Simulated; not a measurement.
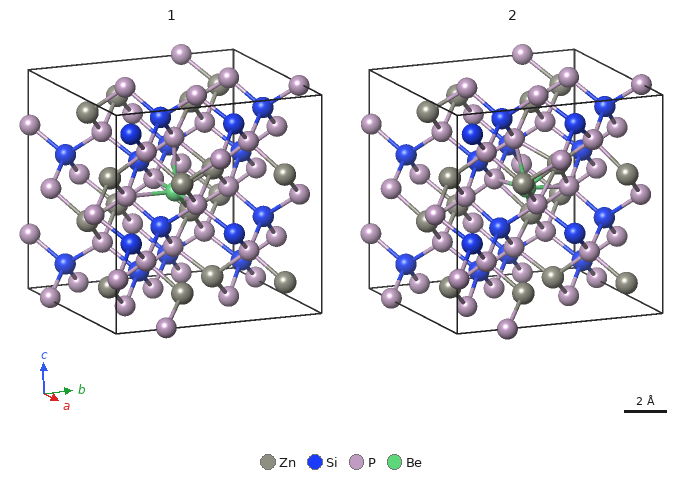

Two geometries of a defect cell of composition Zn16Si16P32Be (cell charge +2), drawn at one scale. One is the start of a relaxation, the other its converged end. Style: ball-and-stick. Shown: the cell of the calculation, reduced to other axes (origin shifted), slightly off an axis. Lengths and directions refer to the drawn axes.

Theory: DFT, PBEsol, PAW, plane waves. Settings: plane-wave cutoff 420 eV; k-point mesh 1 × 1 × 1; mesh shifted by (0.25, 0.25, 0.25); no spin polarisation; atoms relaxed in a fixed cell; force threshold 0.03 eV/Å; at most 80 steps.

Which of the two is the end point?

Structure 2 is the relaxed one. The Be atom moves most: 0.54 Å along [1 3 1]. Largest moves by element: Be 0.54 Å, Zn 0.35 Å, P 0.20 Å, Si 0.13 Å. The cell stays as it was. Near-neighbour distances that change, for instance: Be–P 2.558 → 3.138 Å, Be–P 2.771 → 2.260 Å, Be–P 2.691 → 2.505 Å, P–Zn 2.268 → 2.444 Å. Bond angles that change, for instance: Zn–Be–Zn 106.3° → 130.0°, P–Zn–Be 74.1° → 56.7°, P–Zn–Be 74.3° → 57.8°. The energy falls by 1.091 eV per cell of the calculation in 8 geometry steps. The largest force component goes from 1.6 to 0.014 eV/Å.

Limits of the set-up: the cell is charged, on a uniform background, and energies carry no finite-size correction.

The run behind this (65 atoms in its input, 3 SCF iterations) needed 11 s (wall time) on one NVIDIA GB300 GPU, with 8 threads of Arm Neoverse V2. Command: `dft run in.yaml --threads 8 --pin off --max-ram 118750MiB --runs-dir r --events-out ev --progress --plain --backend cuda --devices 0,`. The host was shared, so the time is rough. The program was a development build.
